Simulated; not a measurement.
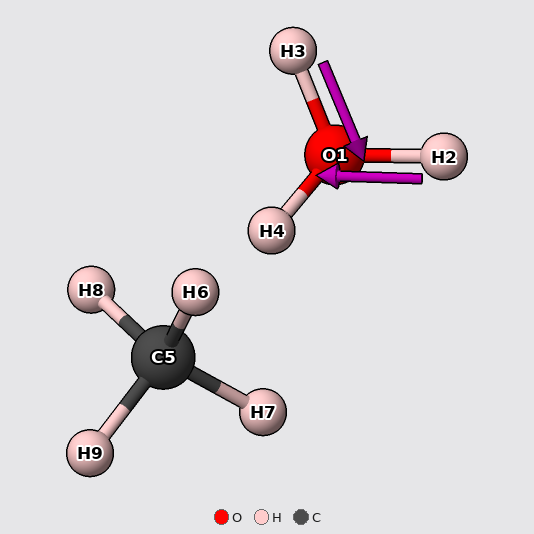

The arrows show one normal mode. The species has charge +1 and is a spin singlet. Harmonic vibrations computed with RKS PBE0-D4/def2-TZVP at a stationary point of the same level.

What kind of motion is it?

Answer. Mostly in-phase stretching of 2 O–H bonds.

At what wavenumber does it lie?

Answer. 3685 cm⁻¹; it is mode 20 of 21 counted from the lowest.

Timing: the PBE0-D4/def2-TZVP vibrational analysis behind this (9 atoms in its input) took 24 s of wall time on 2 threads of Intel Xeon 6975P-C. The host was shared, so the time is rough. The program was a development build.
